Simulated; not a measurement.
**NH3 (triplet): trial inputs and their diagnosis at distance H1–H2 along a hydrogen transfer = 0.693 Å**

1 input is run for NH3 (triplet) as typed; the log has to tell whether the result can be used and what must change.

The runs use an electronic-structure code, Gaussian basis; the settings change from run to run.

6 further runs of the same task are left out: 6 that didn't finish.

### Step 1. The geometry

The geometry derives from fragments relaxed apart (PBE0/def2-TZVP) and kept rigid, so it is no stationary point. A hydrogen atom is moved between rigid fragments.

4 atoms, charge 0, spin multiplicity 3.

Atoms are counted from 1 here; the program's logs count them from 0.

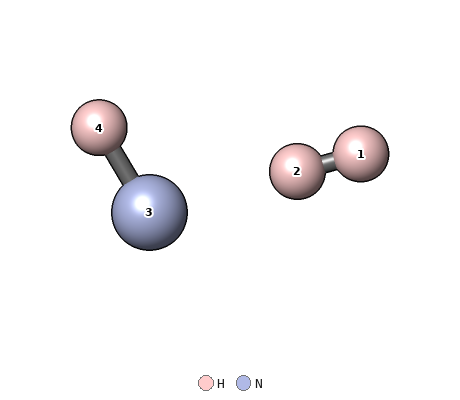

The structure; hydrogen pink, nitrogen light blue; atoms are numbered from 1 in the order of the file.

### Step 2. Attempt 1

Contents of in.yaml:

```yaml
crystal:
  periodic: [false, false, false]
  atoms:
    - {symbol: H, position_ang: [-2.094390, 0.059434, 0.000000]}
    - {symbol: H, position_ang: [-1.401390, 0.059434, 0.000000]}
    - {symbol: N, position_ang: [0.216610, 0.059434, 0.000000]}
    - {symbol: H, position_ang: [0.485692, -0.944792, 0.000000]}
basis:
  gaussian: {orbitals: 6-31G}
magnetization: {spin_polarized: false, initial_magnetization: 2}
correlation: {method: mrci, electrons: all}
```

Command:

```console
> dft run in.yaml --threads 1 --pin off --events-out ev --progress --plain --max-ram 2393MiB
```

Standard output:

```text
Error: YAML parse error: error: line 11 column 23: unknown variant `mrci`, expected one of mp2, rpa, ccsd, ccsd_t, bccd, bccd_t, ccsdt, ccsdt_q, ccsdt_q_b, ccsdtq, fci, sc_nevpt2, fic_nevpt4_sd, fic_mrcisd_q, fic_mrcisd_q_relaxed
  --> <input>:11:23
   |
 9 |   gaussian: {orbitals: 6-31G}
10 | magnetization: {spin_polarized: false, initial_magnetization: 2}
11 | correlation: {method: mrci, electrons: all}
   |                       ^ unknown variant `mrci`, expected one of mp2, rpa, ccsd, ccsd_t, bccd, bccd_t, ccsdt, ccsdt_q, ccsdt_q_b, ccsdtq, fci, sc_nevpt2, fic_nevpt4_sd, fic_mrcisd_q, fic_mrcisd_q_relaxed
```

It took 0.03 s on 1 thread of Intel Xeon Platinum 8259CL at 2.50GHz, shared host.

**Diagnosis.** The run was refused. The method's name isn't one that the program knows. Fix: name one from the list in the message.

### Step 3. Summary

```tsv
attempt	level	ended	cause	time
1	'mrci'/6-31G	refused	the method's name isn't one that the program knows	0.03 s
```

1 refused.
